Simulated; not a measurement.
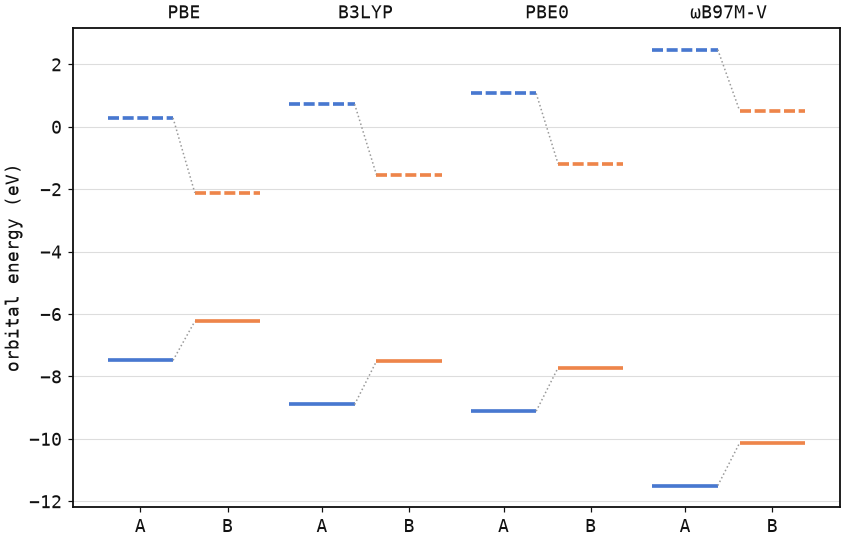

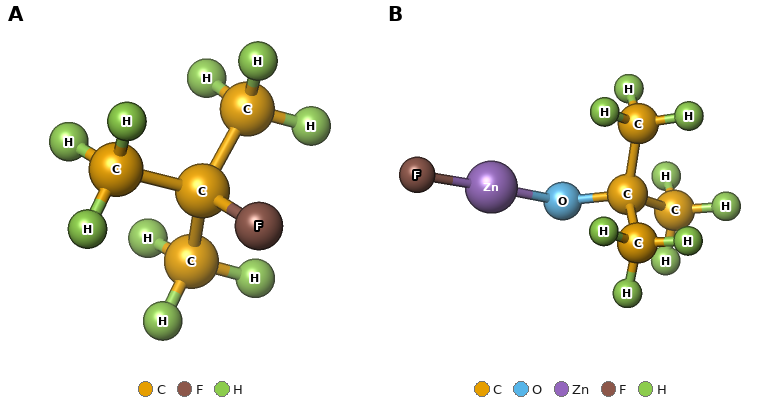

One change: A, C₄H₉F (SMILES CC(C)(C)F), becomes B, C₄H₉FOZn (SMILES CC(C)(C)[O][Zn][F]). F on C is replaced by ZnOF (bound through O). HOMO (solid) and LUMO (dashed) computed in def2-TZVPP at PBE0-D4/def2-TZVP geometries, both minima by their frequencies, gas phase. Empty levels above zero depend strongly on the basis.

### What does the change do to HOMO and LUMO?

PBE: the HOMO rises by 1.25 eV, the LUMO falls by 2.40 eV, and the separation goes from 7.77 to 4.12 eV. B3LYP: the HOMO rises by 1.38 eV, the LUMO falls by 2.26 eV, and the separation goes from 9.62 to 5.98 eV. PBE0: the HOMO rises by 1.39 eV, the LUMO falls by 2.25 eV, and the separation goes from 10.18 to 6.55 eV. ωB97M-V: the HOMO rises by 1.37 eV, the LUMO falls by 1.95 eV, and the separation goes from 13.97 to 10.65 eV.

### Do the functionals agree on the effect?

They agree on the direction for both levels; the HOMO shift lies between 1.25 and 1.39 eV and the LUMO shift between −2.40 and −1.95 eV, while the separations themselves differ by up to 6.5 eV between functionals.

Caveats: one conformer of each flexible molecule.
